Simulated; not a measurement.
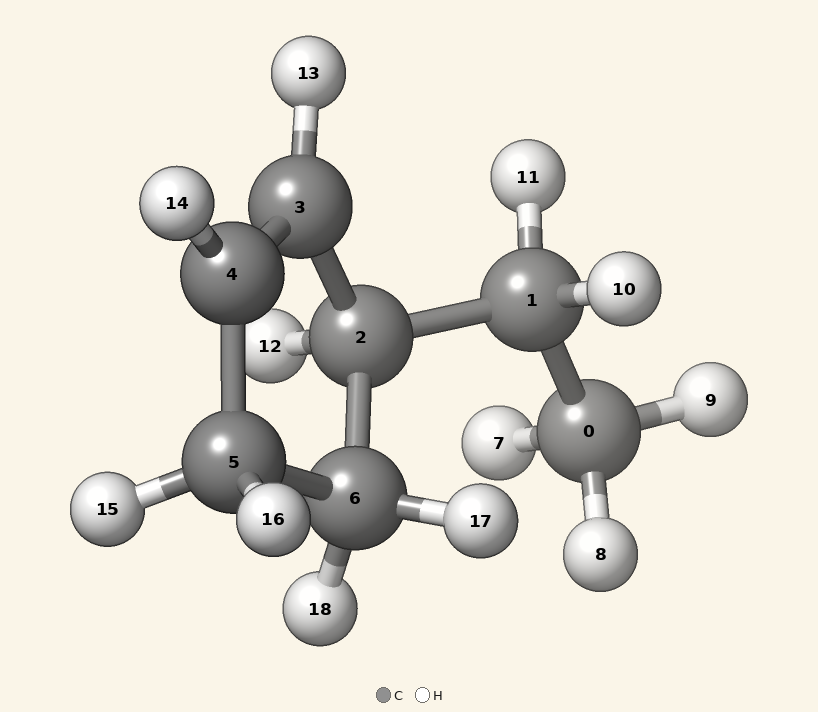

The structure as it stands in the input. Atoms are numbered from 0, in the order of the input.

The calculation was set up as follows.

```yaml
crystal:
  periodic: [false, false, false]
  atoms:
    - {symbol: C, position_ang: [1.043523, -1.377321, -1.829937]}
    - {symbol: C, position_ang: [1.339471, -0.403183, -0.702762]}
    - {symbol: C, position_ang: [0.128770, 0.423620, -0.289646]}
    - {symbol: C, position_ang: [0.402610, 1.416899, 0.805412]}
    - {symbol: C, position_ang: [-0.558267, 1.439517, 1.721028]}
    - {symbol: C, position_ang: [-1.657876, 0.471803, 1.396143]}
    - {symbol: C, position_ang: [-1.029073, -0.403317, 0.301344]}
    - {symbol: H, position_ang: [0.682632, -0.850674, -2.718311]}
    - {symbol: H, position_ang: [0.276075, -2.100257, -1.541556]}
    - {symbol: H, position_ang: [1.935331, -1.939512, -2.115956]}
    - {symbol: H, position_ang: [1.707193, -0.947206, 0.175394]}
    - {symbol: H, position_ang: [2.147119, 0.272617, -1.005647]}
    - {symbol: H, position_ang: [-0.219005, 0.970170, -1.180854]}
    - {symbol: H, position_ang: [1.277796, 2.057989, 0.804251]}
    - {symbol: H, position_ang: [-0.584867, 2.100840, 2.579690]}
    - {symbol: H, position_ang: [-2.541758, 1.010290, 1.030061]}
    - {symbol: H, position_ang: [-1.989374, -0.108977, 2.261703]}
    - {symbol: H, position_ang: [-0.609800, -1.305429, 0.759862]}
    - {symbol: H, position_ang: [-1.750482, -0.727866, -0.450198]}
basis:
  gaussian: {orbitals: "6-31G*"}
hamiltonian: {xc: {name: PBE}}
md: {timestep: 0.5 fs, n_steps: 20, ensemble: nvt_nose_hoover, temperature: 300, initial_velocities: maxwell_boltzmann, seed: 267}
```

Command:

```sh
dft run in.yaml --threads 2 --pin off --events-out ev --progress --plain --max-ram 32768MiB --backend cpu
```

What the program printed (its end):

```
mean field -7443.72527093 eV, -273.5518581686 hartree, gradient 1.4e-5 eV, S^2 0.000000; 1 other end points of the search recorded, 0 dependent functions left out
the calculation of the forces begins
reference -7443.72529773 eV, -273.5518591532 hartree; 27, 27 occupied and 102, 102 virtual orbitals, 1689 factors
md step    20: t =    10.00 fs  T =   182.2 K  F+E_penalty+E_count = -7443.72527093 eV  E_kin = 0.400276 eV  conserved = -7443.32600189 eV  (51 SCF iters)
Total energy: -7443.72529773 eV, -273.5518591532 hartree
Atom 0 at     1.093972    -1.403869    -1.876717 Å, force    -0.151133     1.038879     0.848240 eV/Å
Atom 1 at     1.333156    -0.382137    -0.703775 Å, force    -0.748399    -1.002945    -0.608311 eV/Å
Atom 2 at     0.113422     0.422734    -0.251807 Å, force    -0.360927    -0.397892    -2.217742 eV/Å
Atom 3 at     0.415126     1.387933     0.788185 Å, force     0.311275     1.133755     1.511108 eV/Å
Atom 4 at    -0.559527     1.471179     1.714746 Å, force     0.294170    -0.588899    -0.653741 eV/Å
Atom 5 at    -1.648646     0.461928     1.437833 Å, force    -0.408668     1.021738    -0.359304 eV/Å
Atom 6 at    -1.094030    -0.393867     0.294879 Å, force     0.567801     1.069180    -0.404234 eV/Å
Atom 7 at     0.721863    -0.974779    -2.829768 Å, force     0.155920     0.078388     0.249395 eV/Å
Atom 8 at     0.373370    -2.156370    -1.526523 Å, force    -0.120390    -0.140973    -0.101947 eV/Å
Atom 9 at     2.048396    -1.894432    -2.023243 Å, force     0.457907    -0.460831    -0.478522 eV/Å
Atom 10 at     1.698722    -1.011983     0.117871 Å, force     0.068915     0.017044     0.471528 eV/Å
Atom 11 at     2.122818     0.335971    -0.902261 Å, force     0.590311     0.242337    -0.473703 eV/Å
Atom 12 at    -0.192577     1.048318    -1.163483 Å, force     0.036995    -0.618645     0.492548 eV/Å
Atom 13 at     1.348729     1.968548     0.747170 Å, force    -0.226282     0.160278     0.113224 eV/Å
Atom 14 at    -0.638436     2.177465     2.514709 Å, force     0.114254     0.541518     0.734051 eV/Å
Atom 15 at    -2.579227     1.016726     1.161756 Å, force     0.091236    -0.291540    -0.028602 eV/Å
Atom 16 at    -1.889453    -0.112555     2.315754 Å, force    -0.316219    -0.548942     0.801733 eV/Å
Atom 17 at    -0.686414    -1.320267     0.657463 Å, force     0.128084    -0.972277     0.431104 eV/Å
Atom 18 at    -1.810042    -0.595608    -0.491983 Å, force    -0.484851    -0.280171    -0.326824 eV/Å
Dipole moment:    -0.012482    -0.025814    -0.013831 e Å
```

The run converged.

The run behind this (19 atoms in its input) needed 72 s on 2 threads of AMD EPYC 7R13. The host was shared, so the time is rough. The program was a development build.
